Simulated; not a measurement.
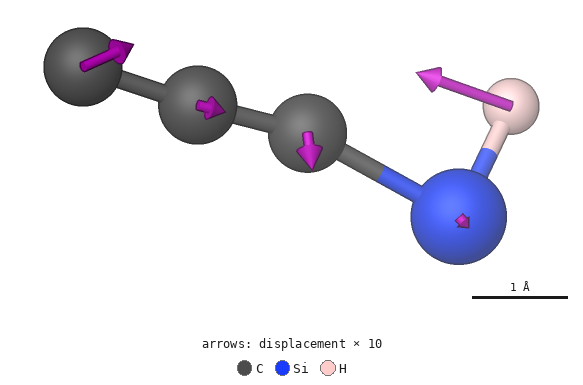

This is a relaxation of C3HSi (charge +1). The starting structure is drawn; purple arrows show the displacements, 10 times their true length. The two geometries are superimposed by the best rigid fit.

Style: ball-and-stick. Shown at a tilt.



Theory: RKS PBE0-D4/def2-TZVP. Settings: force threshold 0.005 eV/Å; at most 200 steps.

### Atoms of which element are displaced furthest, and by how much?

Hydrogen: up to 0.11 Å, against 0.07 Å for carbon.

### What happened in the run?

Over 6 geometry steps the energy falls by 0.99 kcal/mol. The largest force component goes from 1.3 to 0.0026 eV/Å. The H atom moves most after the best rigid fit: 0.11 Å. Largest moves by element: H 0.11 Å, C 0.07 Å, Si 0.02 Å. Near-neighbour distances that change, for instance: C–C 1.279 → 1.255 Å, C–C 1.346 → 1.326 Å, H–Si 1.531 → 1.513 Å, C–Si 1.866 → 1.862 Å. Among the angles between lasting bonds that change: C–Si–H 94.0° → 90.3°, C–C–Si 163.8° → 166.8°.

Cost: the PBE0-D4/def2-TZVP run behind this (5 atoms in its input) needed 12 s of wall time on 2 threads of AMD EPYC 7B13. The command was `dft run in.yaml --threads 2 --pin off --events-out ev --progress --plain --max-ram 4352MiB`. The host was shared, so the time is rough. The program was a development build.
